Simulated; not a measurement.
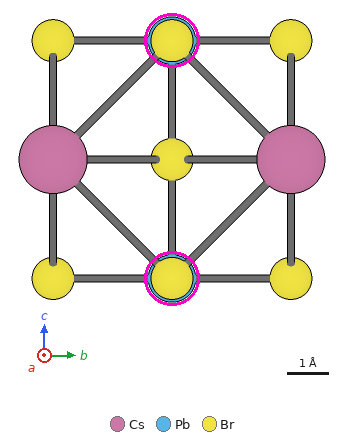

Perfect CsPbBr3. The picture is a ball-and-stick view of the atoms within 5.4 Å of one point, seen along the a axis.

Theory: DFT, PBEsol, PAW, plane waves. (plane-wave cutoff 420 eV; k-point mesh 1 × 1 × 1; mesh shifted by (0.25, 0.25, 0.25); no spin polarisation) Fermi-Dirac smearing of 0.01 eV. The axes drawn are those of the host's conventional cell.

Two lead atoms are replaced by scandium, the two sites 5.9 Å apart at the ringed places, in charge state 0. The supercell has 40 sites, and the atoms are relaxed at the host's cell.

> How do the neighbours respond?

One site: in the host the Pb atom has 6 Br at 2.94 Å; the Sc atom ends with 5 Br at 2.55 to 2.81 Å. The other site: in the host the Pb atom has 6 Br at 2.94 Å; the Sc atom ends with 6 Br at 2.56 to 2.90 Å. Of the host's atoms, a bromine atom moves furthest from its site, by 1.06 Å. The Sc atom itself moves about 0.41 Å from where it was put, the exact value depending on how a shift of the host is counted. The Sc atom itself moves about 0.20 Å from where it was put, the exact value depending on how a shift of the host is counted.

The relaxed defect, seen from the same direction:

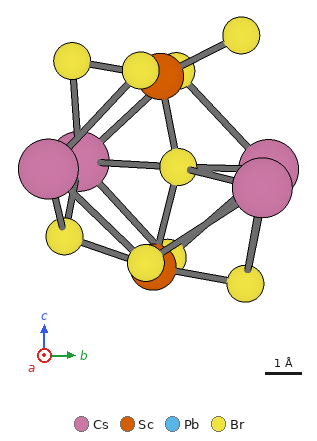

A run of the PBEsol relaxation behind this (40 atoms in its input) took 98 s on one NVIDIA H100 GPU, with 2 threads of AMD EPYC 7R13. Launch command: `dft run in.yaml --threads 2 --pin off --max-ram 30400MiB --runs-dir r --events-out ev --progress --plain --backend cuda --devices 0, --max-vram 18GiB`. The machine was shared, and the program was a development build.
